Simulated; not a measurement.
# Ligand exchange: C2H4ClIn + GeH2(GeH3)F → C2H4FIn + GeH2(GeH3)Cl

Species: C2H4ClIn `C=[CH][InH][Cl]`, singlet; GeH2(GeH3)F, singlet; C2H4FIn `C=[CH][InH][F]`, singlet; GeH2(GeH3)Cl, singlet. The partners trade Cl for F: In–Cl and Ge–F bonds give way to In–F and Ge–Cl.

Shapes, held fixed at every level: PBE0-D4/def2-TZVP. Flexible molecules stand in one conformer, not always the lowest. Programs: an electronic-structure code. Electronic energies: no zero-point or thermal term.

```csv
level,kind,ΔE (kJ/mol),less CCSD(T)/def2-TZVPP,core time (sum over the molecules)
HF/def2-SVP,Hartree–Fock,+51.2,+15.1,–
SPW92/def2-TZVPP,LDA,+31.1,-5.0,19 s
r2SCAN-D4/def2-TZVPP,meta-GGA,+32.7,-3.4,57 s
BHLYP-D4/def2-TZVPP,global hybrid,+38.7,+2.6,46 s
wB97M-V/def2-TZVPP,range-separated hybrid,+34.3,-1.8,2.4 min
B2PLYP/def2-TZVPP,double hybrid,+34.5,-1.6,75 s
CCSD(T)/def2-TZVPP,coupled cluster or CI,+36.1,0.0,11 min
```

The highest level, CCSD(T)/def2-TZVPP, gives ΔE = +36.1 kJ/mol; the levels span +31.1 to +51.2. The column of differences is taken from that level and isn't an error. No measured value is set beside it here. For atoms past krypton def2 sets carry core potentials with scalar relativity. Relativity is left out for Ge. Outer-core shells of Ge, In are correlated in most correlated rows, in sets that cover them unevenly. Core time is wall time times threads, on shared x86 and Arm servers, and rough.

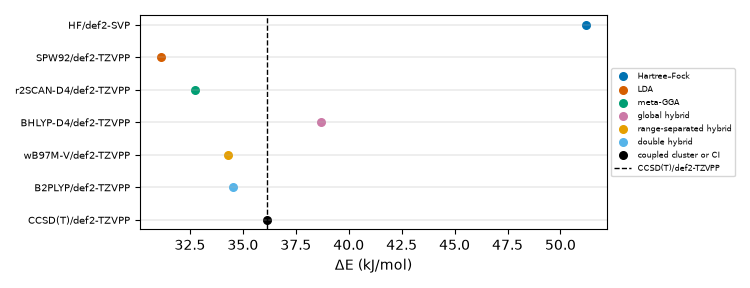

The values of the table, level by level.

Cost: 31 timed runs behind this (inputs of 8 atoms) took 0.7 s to 4.8 min of wall time each (median 7.5 s), on 2 to 4 threads of Arm Neoverse V1 or Arm Neoverse V2 (where recorded), plus one NVIDIA H100 GPU for 2 of the runs. Some hosts and some GPUs were shared, so the times are rough. The program was a development build.
